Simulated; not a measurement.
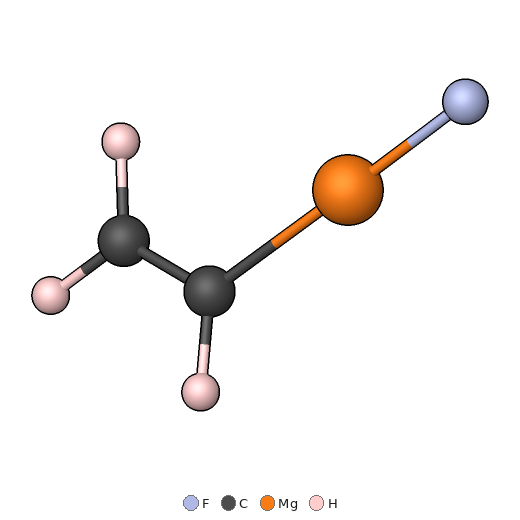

The picture shows a molecular structure as a ball-and-stick model.

The geometry was computed by an optimisation with PBE0-D4/def2-TZVP. No frequency run is at hand to confirm it as a minimum.

Which formula does it have?

C₂H₃FMg, 7 atoms: 2 carbon, 3 hydrogen, 1 fluorine and 1 magnesium.

Which point group does it belong to?

Cs.

How many sets of symmetry-equivalent atoms are there?

7: 1 F, 1 C, 1 C, 1 Mg, 1 H, 1 H, 1 H.

Count the bonded pairs by element.

3 C–H, 1 C–C, 1 F–Mg, 1 C–Mg. Sticks follow a distance rule.

The parts below concern this one geometry. Atoms keep their numbers from picture to picture.

### Geometry

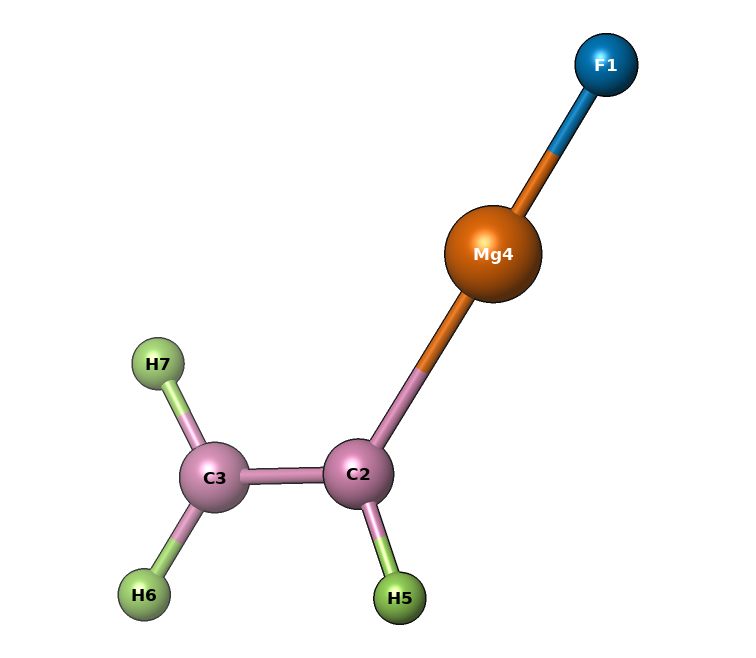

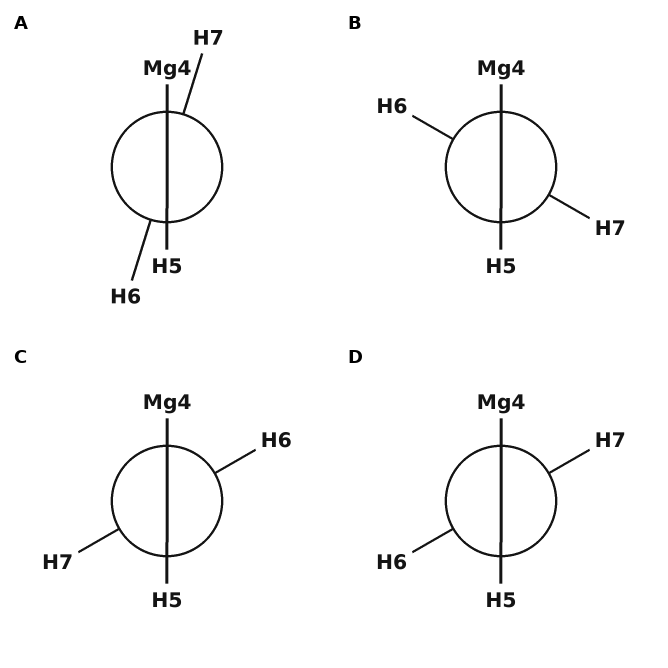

Distant atoms are faded towards the background colour. Bonds that would overlap in a projection are set slightly apart. No frequency run is at hand to confirm it as a minimum.

Which Newman projection shows the view along C2–C3, with C2 in front?

A. The torsion angle Mg4–C2–C3–H6 is 180°, antiperiplanar (anti).

### Electronic properties

No frequency run is at hand to confirm it as a minimum. Level of theory: RKS PBE0-D4/def2-TZVPP.

Give the HOMO energy (Kohn–Sham orbital) at this level.

−7.62 eV.

Estimate the LUMO energy (Kohn–Sham orbital).

−1.05 eV.

What is the dispersion correction?

−7.7 kJ/mol.

### Charges

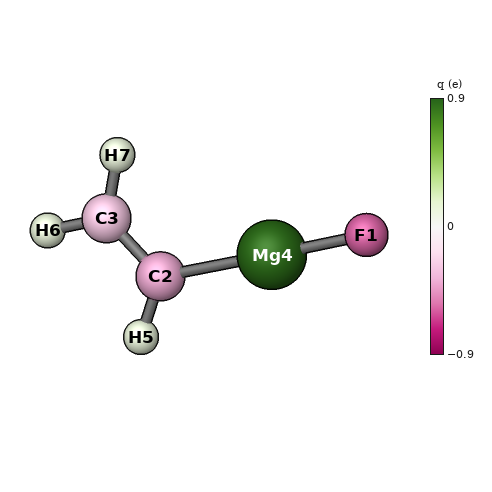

Atoms are coloured by their Mulliken charges. No frequency run is at hand to confirm it as a minimum. Method: RKS PBE0-D4/def2-TZVP.

List the Mulliken charges.

```
atom  value (e)
  F1      −0.57
  C2      −0.39
  C3      −0.28
 Mg4       0.87
  H5       0.13
  H6       0.12
  H7       0.12
```

### Dipole moment

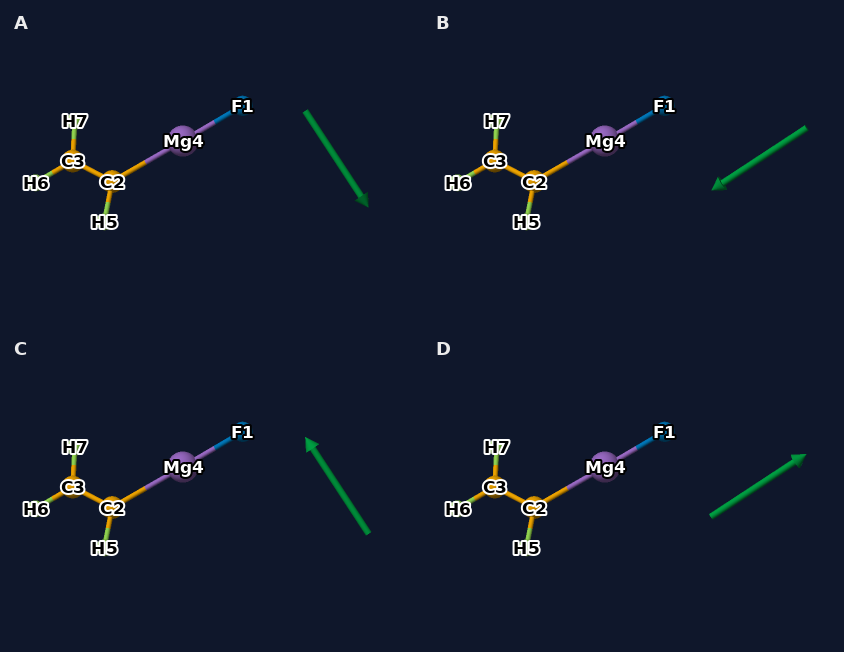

The same molecule four times, each with an arrow. No frequency run is at hand to confirm it as a minimum. Level of theory: RKS PBE0-D4/def2-TZVP.

Which arrow points along the dipole moment, from the negative to the positive end?

B. The dipole moment is 1.96 D; it points from the side of F1 to the side of H6 (the outermost atoms at the two ends).

Mulliken values depend strongly on the basis set and can even reverse the polarity of a bond.

Wall-clock times with 7 atoms in the input: PBE0-D4/def2-TZVPP, 3.1 s; PBE0-D4/def2-TZVP, 19 s. They ran on 2 threads of Arm Neoverse V2. Launch command: `dft run in.yaml --threads 2 --pin off --events-out ev --progress --plain --max-ram 4352MiB`. The times give a sense of scale, and aren't a controlled comparison. The hosts were shared with other jobs. The program was a development build.
